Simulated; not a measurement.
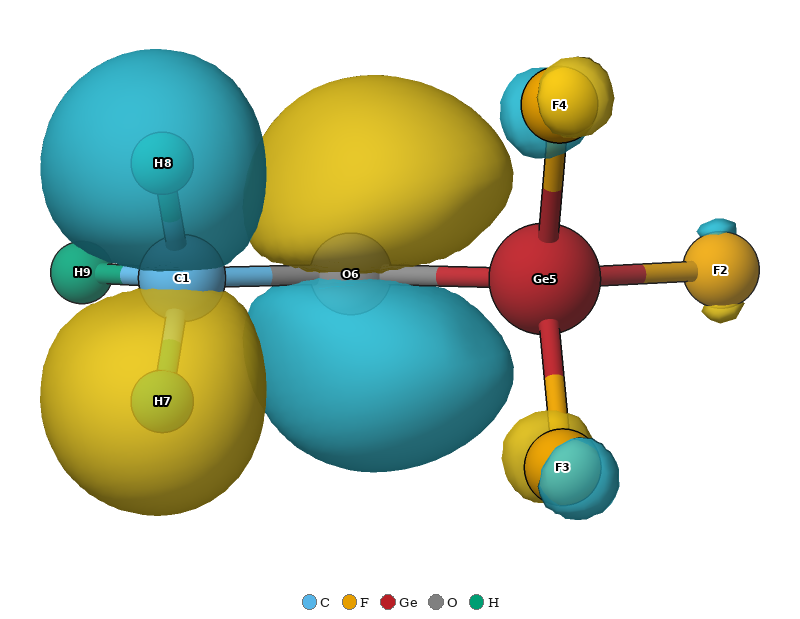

*CH3F3GeO (SMILES C[O][Ge]([F])([F])[F]). One frontier orbital at ±0.1 Å⁻³ᐟ² (yellow and cyan are the two phases), seen across its widest extent.*

Geometry: PBE0-D4/def2-SVP.

Level of theory: isolated molecule in a Gaussian basis; Kohn-Sham density functional theory, functional PBE0.

```xyz
9

C     0.5441   -0.6931   -2.8681
F     1.3911   -1.4513    1.1036
F    -0.7017   -2.5997   -0.2983
F    -0.7311    0.0874    0.2103
Ge    0.3010   -1.2190   -0.1817
O     1.1937   -0.9335   -1.6314
H    -0.0731   -1.5522   -3.1790
H    -0.0888    0.2089   -2.8287
H     1.3284   -0.5363   -3.6214
```

### Which orbital is it: HOMO or LUMO?

The HOMO, at −9.50 eV. By Hirshfeld shares it lies mainly on O6 (about 55 %), C1 (about 15 %), H7 (about 10 %), H8 (about 10 %) and Ge5 (about 5 %).

Run time: the run behind this (9 atoms in its input) took 5.7 s on 2 threads of Arm Neoverse V2. The host was shared with other jobs. The program was a development build.
